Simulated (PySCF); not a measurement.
**AlH2Cl (SMILES [H][Al]([H])[Cl]): CISD/STO-3G**

What is the energy change on altering one bond length of AlH2Cl at CISD/STO-3G? 

Program for the calculation: PySCF 2.14.0.

9 further runs of the same task are left out: 9 set aside as unsound or not needed.

### Step 1. The structure to begin with

AlH2Cl: 4 atoms, total charge 0, spin state singlet. As SMILES, `[H][Al]([H])[Cl]`. The shape comes from GFN2-xTB, which is rough for such elements, and wasn't checked as a minimum.

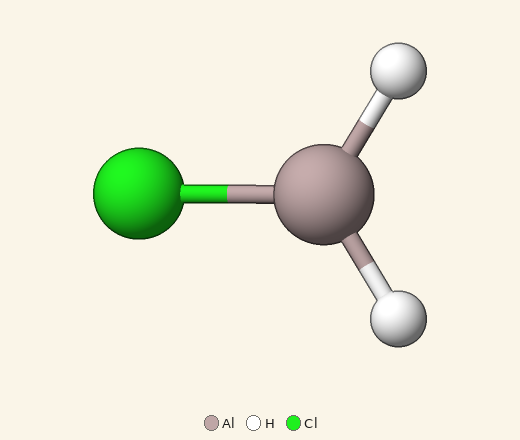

Viewed from a chosen angle; aluminium light grey, hydrogen white, chlorine green.

### Step 2. A single-point energy at CISD/STO-3G

The input, start.xyz:

```xyz
4
AlClH2
Al     0.049780     0.082930    -0.002200
H      1.587020     0.109500     0.013310
H     -0.651090     1.451440    -0.019500
Cl    -0.985710    -1.643880     0.008400
```

The input, input.py:

```python
from pyscf import gto, ci

system = gto.M(
    atom='start.xyz',
    max_memory=1860,
    basis='sto-3g',
    verbose=4,
    spin=0,
)

myscf = system.RHF()
myscf.conv_tol = 1e-10
myscf.kernel()
if not myscf.converged:
    myscf = myscf.newton().run(myscf.mo_coeff, myscf.mo_occ)

cisd = ci.CISD(myscf, frozen=10)
cisd.kernel()
etot = cisd.e_tot
print(f'total energy: {etot:.8f} hartree')
```

On the command line:

```sh
OMP_NUM_THREADS=1 python input.py
```

Standard output:

```text
PySCF version 2.14.0

[INPUT] num. atoms = 4
[INPUT] num. electrons = 32
[INPUT] charge = 0
[INPUT] spin (= nelec alpha-beta = 2S) = 0
[INPUT] symmetry False subgroup None
[INPUT] Mole.unit = angstrom
[INPUT] Symbol           X                Y                Z      unit          X                Y                Z       unit  Magmom
[INPUT]  1 Al     0.049780000000   0.082930000000  -0.002200000000 AA    0.094070566481   0.156714987510  -0.004157397474 Bohr   0.0
[INPUT]  2 H      1.587020000000   0.109500000000   0.013310000000 AA    2.999033154207   0.206925010640   0.025152254718 Bohr   0.0
[INPUT]  3 H     -0.651090000000   1.451440000000  -0.019500000000 AA   -1.230381782443   2.742824086239  -0.036849659429 Bohr   0.0
[INPUT]  4 Cl    -0.985710000000  -1.643880000000   0.008400000000 AA   -1.862721938245  -3.106482981650   0.015873699446 Bohr   0.0

nuclear repulsion = 73.0114493092243
number of shells = 12
number of NR pGTOs = 60
number of NR cGTOs = 20
basis = sto-3g
ecp = {}

******** <class 'pyscf.scf.hf.RHF'> ********
method = RHF
initial guess = minao
damping factor = 0
level_shift factor = 0
DIIS = <class 'pyscf.scf.diis.CDIIS'>
diis_start_cycle = 1
diis_space = 8
diis_damp = 0
SCF conv_tol = 1e-10
SCF conv_tol_grad = None
SCF max_cycles = 50
direct_scf = True
direct_scf_tol = 1e-13
Set gradient conv threshold to 1e-05
Initial guess from minao.
init E= -694.202093633639
  HOMO = -0.327307239182949  LUMO = 0.201673355165907  gap/eV = 14.39430
cycle= 1 E= -694.806293947328  delta_E= -0.604  |g|= 0.209  |ddm|= 1.95
  HOMO = -0.332155994259132  LUMO = 0.261120459440935  gap/eV = 16.14387
cycle= 2 E= -694.829790034971  delta_E= -0.0235  |g|= 0.037  |ddm|= 0.475
  HOMO = -0.344351177043984  LUMO = 0.29293864927371  gap/eV = 17.34154
cycle= 3 E= -694.830552120647  delta_E= -0.000762  |g|= 0.00865  |ddm|= 0.0763
  HOMO = -0.345283786750173  LUMO = 0.292117823148629  gap/eV = 17.34458
cycle= 4 E= -694.830606621801  delta_E= -5.45e-05  |g|= 0.00092  |ddm|= 0.025
  HOMO = -0.345247572222986  LUMO = 0.291880958812731  gap/eV = 17.33715
cycle= 5 E= -694.830607351799  delta_E= -7.3e-07  |g|= 0.000172  |ddm|= 0.00289
  HOMO = -0.345246850681137  LUMO = 0.291894235845262  gap/eV = 17.33749
cycle= 6 E= -694.830607383643  delta_E= -3.18e-08  |g|= 1.53e-05  |ddm|= 0.000664
  HOMO = -0.345246677328023  LUMO = 0.291897084744668  gap/eV = 17.33756
cycle= 7 E= -694.830607383861  delta_E= -2.18e-10  |g|= 1.14e-06  |ddm|= 5.66e-05
  HOMO = -0.345246795882008  LUMO = 0.29189691285027  gap/eV = 17.33756
cycle= 8 E= -694.830607383862  delta_E= -1.02e-12  |g|= 8.09e-08  |ddm|= 2.67e-06
  HOMO = -0.345246790895686  LUMO = 0.291896932636087  gap/eV = 17.33756
Extra cycle  E= -694.830607383862  delta_E=    0  |g|= 1.63e-08  |ddm|= 1.62e-07
converged SCF energy = -694.830607383862

******** <class 'pyscf.ci.cisd.RCISD'> ********
CISD nocc = 6, nmo = 10
frozen orbitals 10
max_cycle = 50
direct = 0
conv_tol = 1e-09
max_cycle = 50
max_space = 12
lindep = 0
nroots = 1
Init t2, MP2 energy = -0.0322868814588445
RCISD converged
E(RCISD) = -694.8757717171492  E_corr = -0.04516433328718124
total energy: -694.87577172 hartree
```

It took 0.68 s on 1 thread of Arm Neoverse V2, shared host; peak memory 0.12 GiB.

### Step 3. The distorted shape

The input, job.py:

```python
from pyscf import gto, ci

molecule = gto.M(
    atom='Al -1.180026 0.061674 -0.014608; H 1.587020 0.109500 0.013310; H -1.880896 1.430184 -0.031908; Cl -2.215516 -1.665136 -0.004008',
    spin=0,
    basis='sto-3g',
    verbose=3,
    max_memory=1860,
)

mf = molecule.RHF()
mf.conv_tol = 1e-10
mf.kernel()
if not mf.converged:
    mf = mf.newton().run(mf.mo_coeff, mf.mo_occ)

cisd = ci.CISD(mf, frozen=10)
cisd.kernel()
e_tot = cisd.e_tot
print('Final energy', e_tot)
```

On the command line:

```sh
OMP_NUM_THREADS=1 python job.py
```

Standard output:

```text
converged SCF energy = -694.585040070099
E(RCISD) = -694.7079655425985  E_corr = -0.1229254724995281
Final energy -694.7079655425985
```

It took 0.66 s on 1 thread of Arm Neoverse V2, shared host; peak memory 0.12 GiB.

### Step 4. What came out

Level: CISD/STO-3G, 10 core orbitals frozen.

| quantity | value |
| --- | --- |
| first shape: total energy | -694.87577 Eh |
| first shape: dipole moment (Hartree–Fock density) | 2.31 D |
| first shape: HOMO energy (Hartree–Fock orbitals) | -9.39 eV |
| first shape: LUMO energy (Hartree–Fock orbitals) | 7.94 eV |
| first shape: HOMO–LUMO gap (Hartree–Fock orbitals) | 17.34 eV |
| first shape: correlation energy (10 core orbitals frozen) | -45.2 mEh |
| distorted shape: total energy | -694.70797 Eh |
| distorted shape: dipole moment (Hartree–Fock density) | 2.13 D |
| distorted shape: HOMO energy (Hartree–Fock orbitals) | -4.93 eV |
| distorted shape: LUMO energy (Hartree–Fock orbitals) | 4.13 eV |
| distorted shape: HOMO–LUMO gap (Hartree–Fock orbitals) | 9.06 eV |
| distorted shape: correlation energy (10 core orbitals frozen) | -122.9 mEh |
| energy change with the Al1–H2 bond stretched from 1.538 to 2.768 Å | 4.566 eV |

**Reading.** With the Al1–H2 bond stretched from 1.538 to 2.768 Å the energy rises by 4.57 eV (105 kcal/mol). The first shape isn't relaxed at this level, so the change isn't measured from a minimum. The minimal basis adds a large error of its own.
